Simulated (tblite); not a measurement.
**Geometry relaxation of Mo$_{2}$O$_{7}$ (charge −2)**

System: Mo$_{2}$O$_{7}$, charge −2.
Method: IPEA1-xTB, R-SCC (tblite 0.8.0).

The geometry comes from this level: GFN2-xTB.

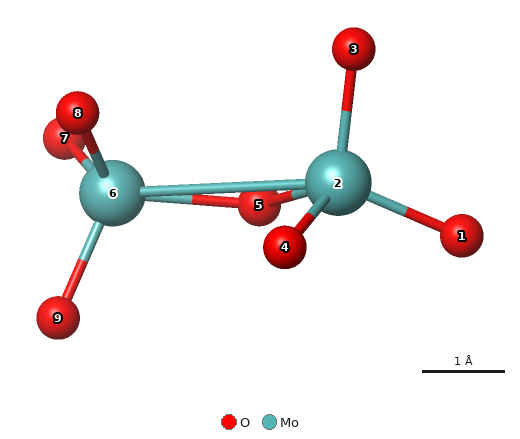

*The starting structure (ball-and-stick view, seen at a tilt; atoms are numbered from 1 in the order of the input). Sticks mark near contacts.*

Input file (xtb_job.py)
```python
import json
import numpy as np
from ase import Atoms
from ase.units import Bohr
from tblite.ase import TBLite
from ase.units import Debye
from ase.optimize import BFGS

molecule = Atoms(["O", "Mo", "O", "O", "O", "Mo", "O", "O", "O"], positions=Bohr * np.array([
    [-1.779196, -2.890903, -4.496055],
    [-1.809299, -1.511875, -1.653265],
    [-3.076266, -3.530972, 0.412848],
    [-3.525511, 1.130812, -1.833034],
    [1.482452, -0.888209, -0.929122],
    [1.994493, 1.408583, 1.548914],
    [4.564633, 0.459033, 3.119333],
    [-0.432596, 1.590866, 3.560282],
    [2.581290, 4.232665, 0.270080],
]))
start = molecule.get_positions()

molecule.calc = TBLite(method="IPEA1-xTB", charge=-2, verbosity=0)
opt = BFGS(molecule, trajectory="opt.traj", logfile="-")
done = opt.run(fmax=0.5, steps=400)
print("converged:", done, "after", opt.nsteps, "steps")
print(f"Potential energy: {molecule.get_potential_energy():.6f} eV")
print(f"Dipole: {np.linalg.norm(molecule.get_dipole_moment()) / Debye:.4f} D")
for a, q in zip(molecule, molecule.get_charges()):
    print(f"{a.symbol}{a.index + 1} {q:+.4f}")
print("Final positions (angstrom):")
for a in molecule:
    print(f"{a.symbol:<2} {a.x:12.6f} {a.y:12.6f} {a.z:12.6f}")
print(f"largest displacement {np.linalg.norm(molecule.positions - start, axis=1).max():.4f} angstrom")
json.dump(dict(energy=molecule.get_potential_energy(), forces=molecule.get_forces().tolist(), dipole=molecule.get_dipole_moment().tolist(), charges=molecule.get_charges().tolist(),
               symbols=molecule.get_chemical_symbols(), start=start.tolist(), final=molecule.positions.tolist(), success=bool(done)), open("results.json", "w"))
```

Machine: 1 thread of Arm Neoverse V1, 24 GiB of memory available, shared host.

Run as:
```bash
python xtb_job.py
```

Output
```
Step     Time          Energy          fmax
BFGS:    0 20:10:20    -1033.894504        0.873305
BFGS:    1 20:10:20    -1033.934115        0.425623
converged: True after 1 steps
Potential energy: -1033.934115 eV
Dipole: 2.7256 D
O1 -0.5001
Mo2 +0.6454
O3 -0.4871
O4 -0.4766
O5 -0.3727
Mo6 +0.6492
O7 -0.4979
O8 -0.4706
O9 -0.4896
Final positions (angstrom):
O     -0.941021    -1.534731    -2.389572
Mo    -0.956002    -0.800788    -0.875782
O     -1.631425    -1.875160     0.226176
O     -1.872295     0.608363    -0.970197
O      0.790304    -0.473279    -0.494942
Mo     1.056496     0.744704     0.818859
O      2.424640     0.239158     1.655690
O     -0.238552     0.843018     1.891863
O      1.367853     2.248716     0.137896
largest displacement 0.0125 angstrom
```

Trajectory as extended XYZ (Å, eV, eV/Å), 2 frames, from step=0 to step=1
```
9
Properties=species:S:1:pos:R:3:forces:R:3 step=0 energy=-1033.89450
O    -0.9415   -1.5298   -2.3792    0.0343  -0.3452  -0.7254
Mo   -0.9574   -0.8001   -0.8749    0.1006  -0.0517  -0.0638
O    -1.6279   -1.8685    0.2185   -0.2474  -0.4655   0.5394
O    -1.8656    0.5984   -0.9700   -0.4672   0.6974  -0.0138
O     0.7845   -0.4700   -0.4917    0.4077  -0.2281  -0.2291
Mo    1.0554    0.7454    0.8196    0.0739  -0.0480  -0.0554
O     2.4155    0.2429    1.6507    0.6398  -0.2626   0.3507
O    -0.2289    0.8418    1.8840   -0.6742   0.0817   0.5490
O     1.3660    2.2398    0.1429    0.1326   0.6220  -0.3517
9
Properties=species:S:1:pos:R:3:forces:R:3 step=1 energy=-1033.93412
O    -0.9410   -1.5347   -2.3896    0.0038  -0.1370  -0.2915
Mo   -0.9560   -0.8008   -0.8758   -0.2784  -0.0614  -0.1276
O    -1.6314   -1.8752    0.2262   -0.0542  -0.1389   0.1811
O    -1.8723    0.6084   -0.9702   -0.1553   0.1946   0.0092
O     0.7903   -0.4733   -0.4949    0.3331  -0.1870  -0.1877
Mo    1.0565    0.7447    0.8189    0.0541   0.1764   0.2550
O     2.4246    0.2392    1.6557    0.2455  -0.0974   0.1278
O    -0.2386    0.8430    1.8919   -0.1998   0.0517   0.1697
O     1.3679    2.2487    0.1379    0.0511   0.1991  -0.1361
```

Key numbers

```csv
quantity,value
outcome,converged
total energy,−37.996378 hartree
largest force,0.426 eV/Å
wall time,0.68 s
peak memory,0.092 GiB
```

Settings chosen away from the usual ones: fmax. These settings are looser than, or depart from, a standard set-up, so the numbers are not reference values for this system.
